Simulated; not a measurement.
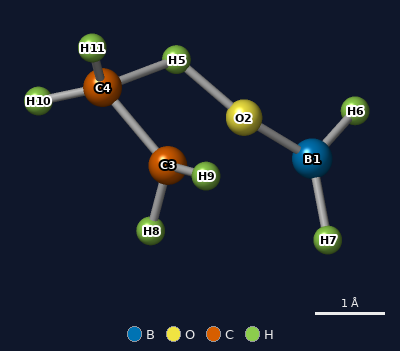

Starting structure of C2H7BO (coarse preliminary run). A ball-and-stick model, seen at a tilt.

The reaction that was planned forms O2–H5 and breaks O2–C3, C4–H5 (atoms numbered from 1 in input order).

Theory: RKS PBE0-D4/def2-SVP.

The input:
```yaml
crystal:
  periodic: [false, false, false]
  atoms:
    - {symbol: B, position_ang: [-1.187700, 1.200905, -1.065423]}
    - {symbol: O, position_ang: [-0.349988, 0.718519, -0.125347]}
    - {symbol: C, position_ang: [0.582496, -0.629963, -0.190059]}
    - {symbol: C, position_ang: [0.734016, -0.727190, 1.276546]}
    - {symbol: H, position_ang: [-0.039375, 0.413347, 1.098191]}
    - {symbol: H, position_ang: [-1.873120, 2.147571, -0.753534]}
    - {symbol: H, position_ang: [-1.238279, 0.682073, -2.158924]}
    - {symbol: H, position_ang: [-0.037247, -1.365555, -0.717494]}
    - {symbol: H, position_ang: [1.446563, -0.316728, -0.789001]}
    - {symbol: H, position_ang: [0.220501, -1.568768, 1.755098]}
    - {symbol: H, position_ang: [1.741932, -0.554211, 1.670047]}
basis:
  gaussian: {orbitals: def2-SVP}
hamiltonian: {xc: pbe0, dispersion: d4}
saddle:
  f_tol: 0.04
  max_steps: 70
  order_check: false
  mode_guess:
    - [0.0000, 0.0000, 0.0000]
    - [-0.3292, 0.5869, 0.9816]
    - [0.5683, -0.8219, -0.0394]
    - [0.5566, -0.8208, 0.1284]
    - [-0.7958, 1.0558, -1.0705]
    - [0.0000, 0.0000, 0.0000]
    - [0.0000, 0.0000, 0.0000]
    - [0.0000, 0.0000, 0.0000]
    - [0.0000, 0.0000, 0.0000]
    - [0.0000, 0.0000, 0.0000]
    - [0.0000, 0.0000, 0.0000]
```

Question: What does the optimiser find from here?

Answer: The search converged after 20 steps with a largest force component of 0.0043 eV/Å and a curvature of −14.80 eV/Å² along the mode that it followed. H7 moves most after the best rigid fit: 0.53 Å. By element the largest moves are H 0.53 Å, C 0.40 Å, O 0.29 Å, B 0.20 Å. Some distances before and after: O2–C3 1.641 → 2.058 Å, C3–C4 1.478 → 1.400 Å, C4–H5 1.390 → 1.316 Å, O2–H5 1.299 → 1.345 Å. Among the angles between lasting bonds that change: H5–C4–H10 115.2° → 107.6°, H8–C3–H9 112.0° → 115.8°, C3–C4–H5 76.2° → 79.9°. Among other motions, groups turn about B1–O2 by about 40°.

Final geometry:

```xyz
11

B    -1.2893    1.3701   -1.0794
O    -0.5440    0.5948   -0.3058
C     0.7879   -0.9634   -0.1237
C     0.7911   -0.7439    1.2587
H    -0.0487    0.1949    0.8789
H    -1.9629    2.2583   -0.5838
H    -1.2984    1.1919   -2.2865
H     0.1267   -1.6984   -0.5885
H     1.5372   -0.5144   -0.7798
H     0.2423   -1.4395    1.9010
H     1.6579   -0.2504    1.7089
```

The end point in the same view:

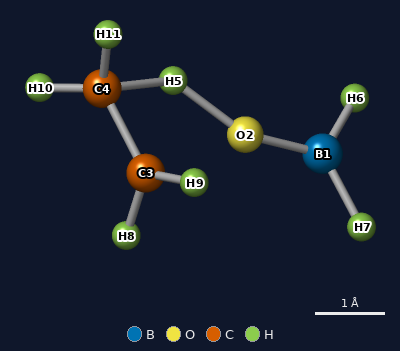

Cost: the run behind this (11 atoms in its input) took 68 s of wall time on 4 threads (processor not recorded). The program was a development build.
